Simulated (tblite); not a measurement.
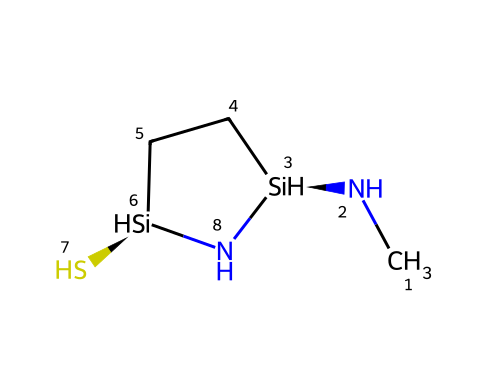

Skeletal drawing with numbered atoms; wedges and dashes mark any stereocentres. The configuration is that of a computed structure (GFN2-xTB).

What are the Cahn–Ingold–Prelog descriptors?

Answer. Si3: S; Si6: S.

Write the isomeric SMILES.

Answer. CN[Si@@H]1CC[Si@H](S)N1

Timing: the GFN2-xTB harmonic vibrations run behind this (20 atoms in its input) took 1.9 s of wall time on one thread of Arm Neoverse N1, with a peak memory of 0.18 GiB. The host was shared, so the time is rough.
